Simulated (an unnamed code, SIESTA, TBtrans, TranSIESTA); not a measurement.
# Green-function transport: two Al(100) faces with their outer planes 4.4 Å apart, part 3 of 4

Aim: how much does the transmission of two Al(100) faces with their outer planes 4.4 Å apart hang on the level of theory? The current runs along the third cell vector; the first and last atoms are layers of the leads.

SIESTA 5.4.2, TranSIESTA 5.4.2, TBtrans 5.4.2 and the unnamed code; PBE, numerical atomic orbitals (DZP), PseudoDojo norm-conserving files converted to PSML; other levels are named step by step (the session's first sound run).

So far, conductance (G₀): step 4 (transmission at zero bias, case PBE, DZP) 0.103. Also open channels of the lead: step 4 1.68.

### 6. Self-consistent junction, 0 V, case basis SZP

This step: PBE, numerical atomic orbitals (SZP), PseudoDojo norm-conserving files converted to PSML; open system by non-equilibrium Green functions (TranSIESTA 5.4.2).

Changed here: basis SZP. A smaller basis is cheaper as a rule and a larger one more complete; the conductance shows what that is worth. The electrode was run again at this level first.

Input file DEV.fdf:

```
SystemLabel DEV
NumberOfAtoms 12
NumberOfSpecies 1
%block ChemicalSpeciesLabel
  1 13 Al
%endblock ChemicalSpeciesLabel
LatticeConstant 1.0 Ang
%block LatticeVectors
  2.856711 0.000000 0.000000
  0.000000 2.856711 0.000000
  0.000000 0.000000 26.620000
%endblock LatticeVectors
AtomicCoordinatesFormat Ang
%block AtomicCoordinatesAndAtomicSpecies
  0.000000 0.000000 1.010000 1
  1.428356 1.428356 3.030000 1
  0.000000 0.000000 5.050000 1
  1.428356 1.428356 7.070000 1
  0.000000 0.000000 9.090000 1
  1.428356 1.428356 11.110000 1
  0.000000 0.000000 15.510000 1
  1.428356 1.428356 17.530000 1
  0.000000 0.000000 19.550000 1
  1.428356 1.428356 21.570000 1
  0.000000 0.000000 23.590000 1
  1.428356 1.428356 25.610000 1
%endblock AtomicCoordinatesAndAtomicSpecies
XC.Functional GGA
XC.Authors PBE
PAO.BasisSize SZP
PAO.EnergyShift 0.01 Ry
PAO.SplitNorm 0.15
Mesh.Cutoff 250 Ry
ElectronicTemperature 300 K
Spin non-polarized
MaxSCFIterations 200
SCF.MustConverge true
SCF.DM.Tolerance 0.002
SCF.H.Tolerance 0.03 eV
TS.SCF.DM.Tolerance 0.0001
TS.SCF.H.Tolerance 2.205e-04 Ry
SCF.Mixer.Method Pulay
SCF.Mixer.Weight 0.05
SCF.Mixer.History 10
WriteMullikenPop 1
%block kgrid.MonkhorstPack
  10 0 0 0.0
  0 10 0 0.0
  0 0 2 0.0
%endblock kgrid.MonkhorstPack
%block TS.Elecs
  Left
  Right
%endblock TS.Elecs
%block TS.Elec.Left
  HS ELEC.TSHS
  DM-init bulk
  chemical-potential Left
  semi-inf-direction -A3
  electrode-position 1
  bulk true
  Eta 0.0001 eV
  Out-of-core true
  tbt.Out-of-core false
%endblock TS.Elec.Left
%block TS.Elec.Right
  HS ELEC.TSHS
  DM-init bulk
  chemical-potential Right
  semi-inf-direction +A3
  electrode-position end -1
  bulk true
  Eta 0.0001 eV
  Out-of-core true
  tbt.Out-of-core false
%endblock TS.Elec.Right
%block TS.ChemPots
  Left
  Right
%endblock TS.ChemPots
%block TS.ChemPot.Left
  mu V/2
  contour.eq
    begin
      C-Left
      T-Left
    end
%endblock TS.ChemPot.Left
%block TS.Contour.C-Left
  part circle
  from -30.0 eV + V/2 to -10 kT + V/2
  points 25
  method g-legendre
%endblock TS.Contour.C-Left
%block TS.Contour.T-Left
  part tail
  from prev to inf
  points 10
  method g-fermi
%endblock TS.Contour.T-Left
%block TS.ChemPot.Right
  mu -V/2
  contour.eq
    begin
      C-Right
      T-Right
    end
%endblock TS.ChemPot.Right
%block TS.Contour.C-Right
  part circle
  from -30.0 eV - V/2 to -10 kT - V/2
  points 25
  method g-legendre
%endblock TS.Contour.C-Right
%block TS.Contour.T-Right
  part tail
  from prev to inf
  points 10
  method g-fermi
%endblock TS.Contour.T-Right
TS.Elecs.Neglect.Principal true
TS.Contours.Eq.Pole 2.5 eV
%block TS.Contours.nEq
  neq
%endblock TS.Contours.nEq
%block TS.Contour.nEq.neq
  part line
  from -|V|/2 - 5 kT to |V|/2 + 5 kT
  delta 0.02 eV
  method mid-rule
%endblock TS.Contour.nEq.neq
Diag.ParallelOverK true
SaveElectrostaticPotential true
DM.UseSaveDM true
SolutionMethod transiesta
TS.Voltage 0 eV
TS.SCF.dQ.Converge false
TS.Contours.nEq.Eta 0.005 eV
```

Launch:

```
$ OMP_NUM_THREADS=1 mpirun -n 4 siesta DEV.fdf > szp.scf0.out
```

Log:

```text
[...]
initatomlists: Number of atoms, orbitals, and projectors:     12   108   216
siesta: k-grid: Number of k-points = 116
ts: Voltage                                         =    0.0000 Volts
Attempting to read DM, EDM from TSDE file... Failed...
Attempting to read DM from file... Failed...
InitMesh: MESH = 30 x 30 x 256 = 230400
[...]
iscf     Eharris(eV)        E_KS(eV)     FreeEng(eV)     dDmax    Ef(eV) dHmax(eV)
[...]
ts-scf:    9    -1016.263002    -1016.406547    -1016.406547  0.000809 -4.733110  0.070162
[...]
ts-scf:   11    -1016.487940    -1016.434802    -1016.434802  0.000293 -4.733110  0.002255
ts-q:    11.180    11.114     0.853    11.114     0.853  0.159E-03
ts-scf:   12    -1016.431612    -1016.433223    -1016.433223  0.000044 -4.733110  0.000730
[...]
SCF Convergence by DM+H criterion
max |DM_out - DM_in|         :     0.0000440502
max |H_out - H_in|      (eV) :     0.0007302764
     Q(TS) - Q(dev)          :     0.0001594740
SCF cycle converged after 12 iterations
Total charge                  [Q]  :     36.00016
Excess charge                [dQ]  :  1.59474E-04
siesta:         Total =    -751.643684
siesta:         Fermi =      -4.733110
Job completed
```

The potential energy less E_F, planar mean oscillates, so the rows of the table below give means over windows of 2.08 Å about each position, cut where the curve ends. Its maxima inside the range that stand out by 2 % of the span (Å: eV): 2.0: -2.28, 4.1: -2.26, 6.0: -2.26, 8.1: -2.32, 10.1: -2.30, 13.3: 4.28, 16.5: -2.30, 18.5: -2.32, 20.6: -2.26, 22.6: -2.26, 24.6: -2.28. Its minima: 1.0: -12.6, 3.0: -12.6, 5.1: -12.6, 7.1: -12.6, 9.0: -12.6, 11.1: -12.5, 15.5: -12.5, 17.6: -12.6, 19.5: -12.6, 21.5: -12.6, 23.6: -12.6, 25.6: -12.6.

Electrostatic, planar mean. The potential energy less E_F, planar mean by z; means over each step:

```
z (Å)  potential energy less E_F, planar mean (eV)
 1.04                                        -6.95
 3.12                                        -6.95
 5.20                                        -6.95
 7.28                                        -6.96
 9.36                                        -7.01
11.44                                        -5.73
13.52                                         3.43
15.60                                        -6.61
17.68                                        -6.99
19.76                                        -6.95
21.84                                        -6.98
23.92                                        -7.00
26.00                                        -8.35
```

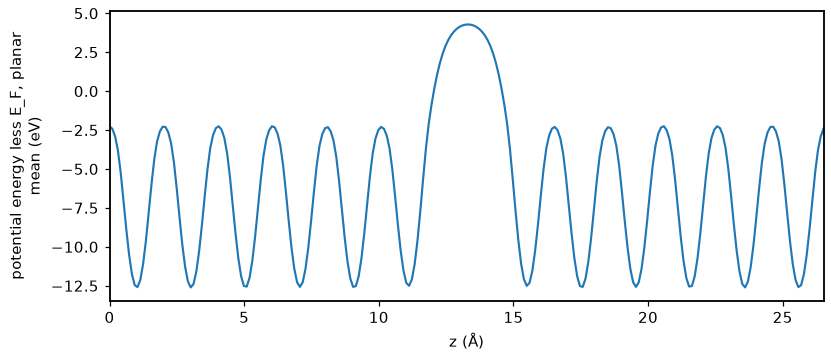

Potential energy less E_F, planar mean, plotted against z.

The open region is not held to a fixed charge; it ends 1.6e-4 electron over neutrality, which is small.

### 7. Transmission at zero bias, case basis SZP

This step: PBE, numerical atomic orbitals (SZP), PseudoDojo norm-conserving files converted to PSML; open system by non-equilibrium Green functions (TBtrans 5.4.2).

Input file TBT.fdf:

```
TS.Voltage 0 eV
%block TBT.k
  18 0 0 0.0
  0 18 0 0.0
  0 0 1 0.0
%endblock TBT.k
%block TBT.Contour.line
  from -1.02 eV to 1.02 eV
  delta 0.04 eV
  method mid-rule
%endblock TBT.Contour.line
TBT.T.Bulk true
TBT.DOS.Gf true
TBT.T.Eig 0
TBT.Elecs.Eta 0.0001 eV
%include DEV.fdf
```

Launch:

```
$ OMP_NUM_THREADS=1 mpirun -n 4 tbtrans TBT.fdf > szp.tbt0.out
```

Log:

```text
[set-up: chosen lines alone; mixer, timer, moment and ruler lines and repeats of a warning are left out throughout]
                           *  WELCOME TO TBtrans  *
reinit: Reading from file TBT.fdf
reinit: System Label: DEV
tbt: Number of transport k-points = 164
tbt: Electronic temperature (reference)             =  300.0000 K
tbt: No applied bias
tbt:           >> Electrodes <<
tbt: >> Left
tbt:   Chemical shift                               =    0.000000 eV
tbt:   Electronic temperature                       =  300.000000 K
[...]
tbt:   Chemical shift                               =    0.000000 eV
tbt:   Electronic temperature                       =  300.000000 K
tbt:   Electrode self-energy imaginary Eta          =  0.1000E-03 eV
ts:              >> TBtrans contour <<
 Left principal cell is perfect!
 Right principal cell is perfect!
Region (4): [A]-device
  [ 5 -- 8 ]
  [ 1 -- 4 ]
  [ 5 -- 7 ]
  [ 9 -- 12 ]
  [ 6 -- 8 ]
Region (3): [TRI] device region
tbt: Estimated file size of DEV.TBT.nc: 3.550 MB
[...]
Currents (ensure entire Fermi function window):
Left -> Right, V [V] / I [A]:  0.00000     V /  0.00000     A
Left -> Right, V [V] / P [W]:  0.00000     V /  0.00000     W
```

One spin. The transmission by energy, zero at the Fermi level:

```
energy (eV)  transmission
     -1.000        0.0503
     -0.880        0.0480
     -0.760        0.0571
     -0.640        0.0741
     -0.520        0.0665
     -0.400        0.0644
     -0.280        0.0746
     -0.160        0.0973
     -0.040        0.0842
      0.000        0.0949
      0.040         0.111
      0.120         0.129
      0.160         0.123
      0.240         0.127
      0.280         0.114
      0.360         0.127
      0.400         0.111
      0.480         0.160
      0.520         0.139
      0.640         0.150
      0.760         0.162
      0.840         0.189
      0.880         0.184
      1.000         0.185
```

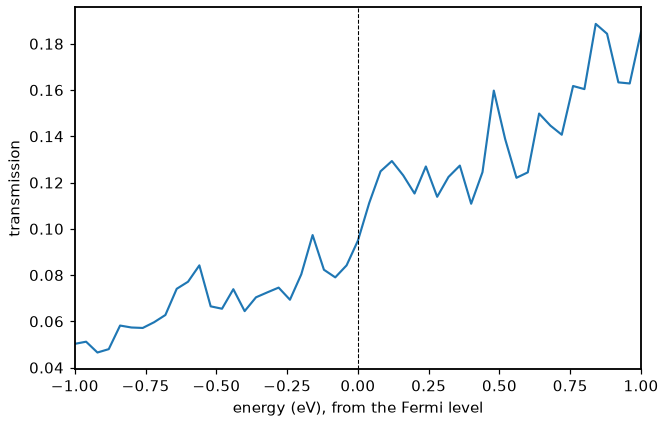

Transmission against energy.

The conductance is 0.0976 G0, 5.2 % under that of the case PBE, DZP. Per area that is a resistance of 0.0108 Ω µm², or 10.2 fΩ m² once the contact resistance of the lead's 1.660 channels (thermal mean) is taken off.

### 8. The junction at zero bias, case basis SZ

This step: PBE, numerical atomic orbitals (SZ), PseudoDojo norm-conserving files converted to PSML; open system by non-equilibrium Green functions (TranSIESTA 5.4.2).

Changed here: basis SZ. A smaller basis is cheaper as a rule and a larger one more complete; the conductance shows what that is worth. The electrode was run again at this level first.

DEV.fdf: that of step 6 with these lines changed.

```diff
@@ -29,3 +29,3 @@
 XC.Authors PBE
-PAO.BasisSize SZP
+PAO.BasisSize SZ
 PAO.EnergyShift 0.01 Ry
```

Launch:

```
$ OMP_NUM_THREADS=1 mpirun -n 4 siesta DEV.fdf > sz.scf0.out
```

Log:

```text
[...]
initatomlists: Number of atoms, orbitals, and projectors:     12    48   216
siesta: k-grid: Number of k-points = 116
ts: Voltage                                         =    0.0000 Volts
Attempting to read DM, EDM from TSDE file... Failed...
Attempting to read DM from file... Failed...
InitMesh: MESH = 30 x 30 x 256 = 230400
[...]
iscf     Eharris(eV)        E_KS(eV)     FreeEng(eV)     dDmax    Ef(eV) dHmax(eV)
[...]
ts-scf:    9    -1028.696349    -1028.686035    -1028.686035  0.000166 -3.935975  0.111994
[...]
ts-scf:   11    -1028.727915    -1028.704207    -1028.704207  0.000799 -3.935975  0.003787
ts-q:    11.726    11.661     0.307    11.661     0.307  0.252E-03
ts-scf:   12    -1028.703773    -1028.703990    -1028.703990  0.000023 -3.935975  0.001002
[...]
SCF Convergence by DM+H criterion
max |DM_out - DM_in|         :     0.0000233222
max |H_out - H_in|      (eV) :     0.0010015349
     Q(TS) - Q(dev)          :     0.0002518054
SCF cycle converged after 12 iterations
Total charge                  [Q]  :     36.00025
Excess charge                [dQ]  :  2.51805E-04
siesta:         Total =    -746.120146
siesta:         Fermi =      -3.935975
Job completed
```

The potential energy less E_F, planar mean oscillates, so the rows of the table below give means over windows of 2.08 Å about each position, cut where the curve ends. Its maxima inside the range that stand out by 2 % of the span (Å: eV): 2.0: -3.08, 4.1: -3.05, 6.0: -3.05, 8.1: -3.11, 10.1: -3.33, 13.3: 4.75, 16.5: -3.33, 18.5: -3.11, 20.6: -3.05, 22.6: -3.05, 24.6: -3.08. Its minima: 1.0: -13.3, 3.0: -13.3, 5.1: -13.3, 7.1: -13.3, 9.0: -13.3, 11.1: -13.1, 15.5: -13.1, 17.6: -13.3, 19.5: -13.3, 21.5: -13.3, 23.6: -13.3, 25.6: -13.3.

Electrostatic, planar mean. The potential energy less E_F, planar mean by z; means over each step:

| z (Å) | potential energy less E_F, planar mean (eV) |
| --- | --- |
| 1.04 | -7.70 |
| 3.12 | -7.70 |
| 5.20 | -7.70 |
| 7.28 | -7.70 |
| 9.36 | -7.85 |
| 11.44 | -6.01 |
| 13.52 | 3.86 |
| 15.60 | -7.18 |
| 17.68 | -7.78 |
| 19.76 | -7.69 |
| 21.84 | -7.73 |
| 23.92 | -7.75 |
| 26.00 | -9.09 |

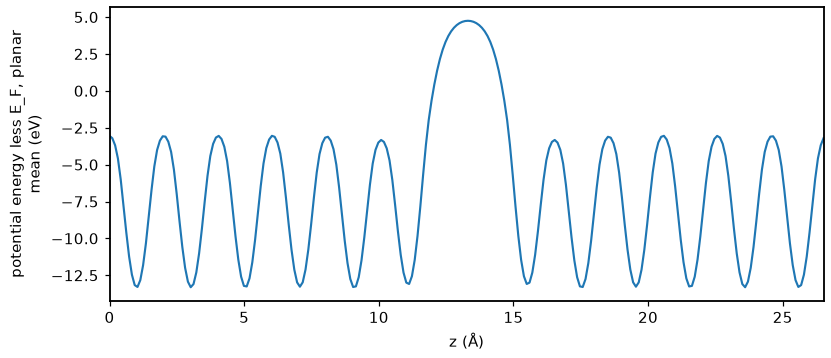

Potential energy less E_F, planar mean against z.

The open region is not held to a fixed charge; it ends 2.5e-4 electron over neutrality, which is small. The largest force on an atom between the electrode layers and over 3 Å from them is 1.5 eV/Å, so this geometry lies well off its minimum at this level.

### 9. T(E) at 0 V, case basis SZ

This step: PBE, numerical atomic orbitals (SZ), PseudoDojo norm-conserving files converted to PSML; open system by non-equilibrium Green functions (TBtrans 5.4.2).

TBT.fdf is that of step 7.

Launch:

```
$ OMP_NUM_THREADS=1 mpirun -n 4 tbtrans TBT.fdf > sz.tbt0.out
```

Log:

```text
[set-up: chosen lines alone; mixer, timer, moment and ruler lines and repeats of a warning are left out throughout]
                           *  WELCOME TO TBtrans  *
reinit: Reading from file TBT.fdf
reinit: System Label: DEV
tbt: Number of transport k-points = 164
tbt: Electronic temperature (reference)             =  300.0000 K
tbt: No applied bias
tbt:           >> Electrodes <<
tbt: >> Left
tbt:   Chemical shift                               =    0.000000 eV
tbt:   Electronic temperature                       =  300.000000 K
[...]
tbt:   Chemical shift                               =    0.000000 eV
tbt:   Electronic temperature                       =  300.000000 K
tbt:   Electrode self-energy imaginary Eta          =  0.1000E-03 eV
ts:              >> TBtrans contour <<
 Left principal cell is perfect!
 Right principal cell is perfect!
Region (4): [A]-device
  [ 5 -- 8 ]
  [ 1 -- 4 ]
  [ 5 -- 7 ]
  [ 9 -- 12 ]
  [ 6 -- 8 ]
Region (3): [TRI] device region
tbt: Estimated file size of DEV.TBT.nc: 1.636 MB
[...]
Currents (ensure entire Fermi function window):
Left -> Right, V [V] / I [A]:  0.00000     V /  0.00000     A
Left -> Right, V [V] / P [W]:  0.00000     V /  0.00000     W
```

One spin. The transmission by energy, zero at the Fermi level:

```
energy (eV)  transmission
     -1.000        0.0241
     -0.840        0.0317
     -0.680        0.0258
     -0.520        0.0301
     -0.400        0.0395
     -0.360        0.0618
     -0.240        0.0492
     -0.080        0.0546
      0.000        0.0736
      0.040        0.0809
      0.080        0.0630
      0.160        0.0733
      0.240        0.0492
      0.400        0.0624
      0.520        0.0918
      0.560         0.107
      0.680        0.0835
      0.840         0.125
      1.000         0.141
```

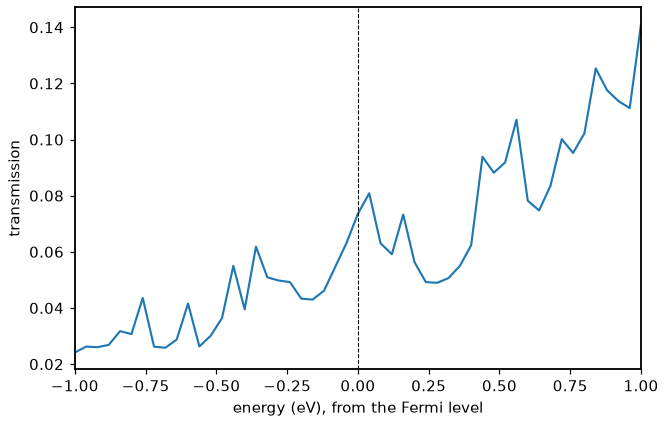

Transmission against energy.

The conductance is 0.0697 G0, 32 % under that of the case PBE, DZP. Per area that is a resistance of 0.0151 Ω µm².

### 10. Self-consistent junction, 0 V, case basis DZ

This step: PBE, numerical atomic orbitals (DZ), PseudoDojo norm-conserving files converted to PSML; open system by non-equilibrium Green functions (TranSIESTA 5.4.2).

Changed here: basis DZ. A smaller basis is cheaper as a rule and a larger one more complete; the conductance shows what that is worth. The electrode was run again at this level first.

DEV.fdf: that of step 8 with these lines changed.

```diff
@@ -29,3 +29,3 @@
 XC.Authors PBE
-PAO.BasisSize SZ
+PAO.BasisSize DZ
 PAO.EnergyShift 0.01 Ry
```

Launch:

```
$ OMP_NUM_THREADS=1 mpirun -n 4 siesta DEV.fdf > dz.scf0.out
```

Log:

```text
[...]
initatomlists: Number of atoms, orbitals, and projectors:     12    96   216
siesta: k-grid: Number of k-points = 116
ts: Voltage                                         =    0.0000 Volts
Attempting to read DM, EDM from TSDE file... Failed...
Attempting to read DM from file... Failed...
InitMesh: MESH = 30 x 30 x 256 = 230400
[...]
iscf     Eharris(eV)        E_KS(eV)     FreeEng(eV)     dDmax    Ef(eV) dHmax(eV)
[...]
ts-scf:   17    -1030.680449    -1030.663488    -1030.663488  0.000814 -4.389438  0.010100
[...]
ts-scf:   19    -1030.656835    -1030.661086    -1030.661086  0.000081 -4.389438  0.005977
ts-q:    12.251    12.417    -0.334    12.417    -0.334 -0.189E-03
ts-scf:   20    -1030.655603    -1030.658368    -1030.658368  0.000044 -4.389438  0.000715
[...]
SCF Convergence by DM+H criterion
max |DM_out - DM_in|         :     0.0000443351
max |H_out - H_in|      (eV) :     0.0007150832
     Q(TS) - Q(dev)          :    -0.0001888124
SCF cycle converged after 20 iterations
Total charge                  [Q]  :     35.99981
Excess charge                [dQ]  : -1.88812E-04
siesta:         Total =    -751.536764
siesta:         Fermi =      -4.389438
Job completed
```

The potential energy less E_F, planar mean oscillates, so the rows of the table below give means over windows of 2.08 Å about each position, cut where the curve ends. Its maxima inside the range that stand out by 2 % of the span (Å: eV): 2.0: -2.63, 4.1: -2.60, 6.0: -2.61, 8.1: -2.64, 10.1: -2.75, 13.3: 4.24, 16.5: -2.75, 18.5: -2.64, 20.6: -2.61, 22.6: -2.60, 24.6: -2.63. Its minima: 1.0: -13.0, 3.0: -13.0, 5.1: -13.0, 7.1: -13.0, 9.0: -13.0, 11.1: -12.7, 15.5: -12.7, 17.6: -13.0, 19.5: -13.0, 21.5: -13.0, 23.6: -13.0, 25.6: -13.0.

Electrostatic, planar mean. Table of potential energy less E_F, planar mean by z; means over each step:

```
z (Å)  potential energy less E_F, planar mean (eV)
 1.04                                        -7.33
 3.12                                        -7.33
 5.20                                        -7.34
 7.28                                        -7.32
 9.36                                        -7.42
11.44                                        -5.85
13.52                                         3.43
15.60                                        -6.84
17.68                                        -7.37
19.76                                        -7.32
21.84                                        -7.36
23.92                                        -7.38
26.00                                        -8.74
```

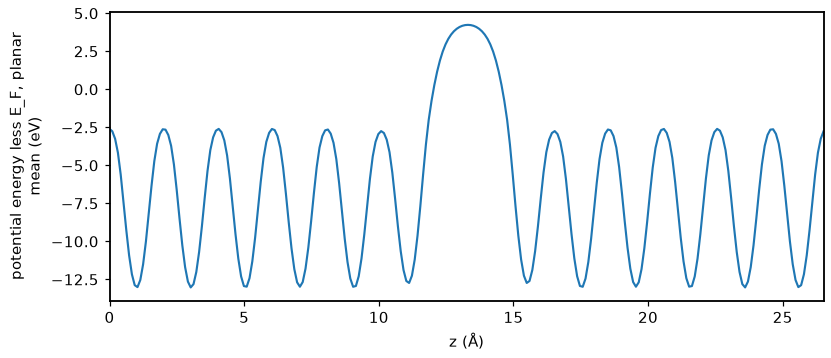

Potential energy less E_F, planar mean against z.

The open region is not held to a fixed charge; it ends 1.9e-4 electron under neutrality, which is small.

### 11. Transmission at zero bias, case basis DZ

This step: PBE, numerical atomic orbitals (DZ), PseudoDojo norm-conserving files converted to PSML; open system by non-equilibrium Green functions (TBtrans 5.4.2).

TBT.fdf is that of step 9.

Launch:

```
$ OMP_NUM_THREADS=1 mpirun -n 4 tbtrans TBT.fdf > dz.tbt0.out
```

Log:

```text
[set-up: chosen lines alone; mixer, timer, moment and ruler lines and repeats of a warning are left out throughout]
                           *  WELCOME TO TBtrans  *
reinit: Reading from file TBT.fdf
reinit: System Label: DEV
tbt: Number of transport k-points = 164
tbt: Electronic temperature (reference)             =  300.0000 K
tbt: No applied bias
tbt:           >> Electrodes <<
tbt: >> Left
tbt:   Chemical shift                               =    0.000000 eV
tbt:   Electronic temperature                       =  300.000000 K
[...]
tbt:   Chemical shift                               =    0.000000 eV
tbt:   Electronic temperature                       =  300.000000 K
tbt:   Electrode self-energy imaginary Eta          =  0.1000E-03 eV
ts:              >> TBtrans contour <<
 Left principal cell is perfect!
 Right principal cell is perfect!
Region (4): [A]-device
  [ 5 -- 8 ]
  [ 1 -- 4 ]
  [ 5 -- 7 ]
  [ 9 -- 12 ]
  [ 6 -- 8 ]
Region (3): [TRI] device region
tbt: Estimated file size of DEV.TBT.nc: 3.167 MB
[...]
Currents (ensure entire Fermi function window):
Left -> Right, V [V] / I [A]:  0.00000     V /  0.00000     A
Left -> Right, V [V] / P [W]:  0.00000     V /  0.00000     W
```

One spin. Transmission against energy, zero at the Fermi level:

| energy (eV) | transmission |
| --- | --- |
| -1.000 | 0.0374 |
| -0.800 | 0.0514 |
| -0.600 | 0.0691 |
| -0.400 | 0.0550 |
| -0.200 | 0.0727 |
| -0.160 | 0.0900 |
| 0.000 | 0.0910 |
| 0.200 | 0.107 |
| 0.240 | 0.117 |
| 0.400 | 0.0864 |
| 0.560 | 0.127 |
| 0.600 | 0.106 |
| 0.800 | 0.143 |
| 1.000 | 0.134 |

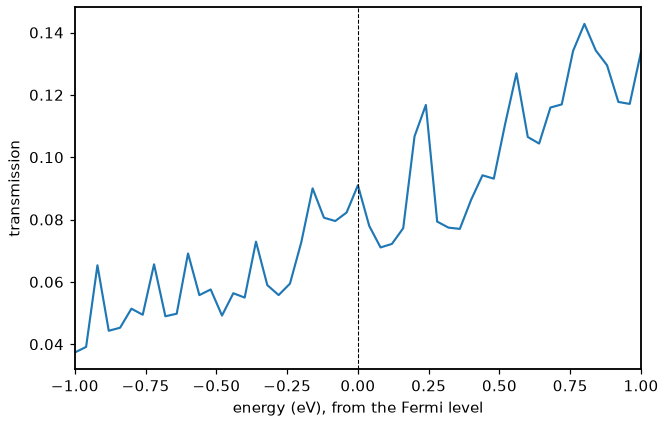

Transmission against energy.

The conductance is 0.0831 G0, 19 % under that of the case PBE, DZP. Per area that is a resistance of 0.0127 Ω µm².

(Part 3 of 4 ends here.)

[Logs are printed without paths, hosts, clocks, repeated set-up lines and the standing remarks that a program may print on its own settings, such as how far it seeks lower states.]

[Hosts, paths, dates, database ids (printed as entryN), source tags and the programs' standing remarks are cut or masked in the printed files.]

[The hand estimate by Mott's formula is printed only where it lies within 25 % of the full integral.]
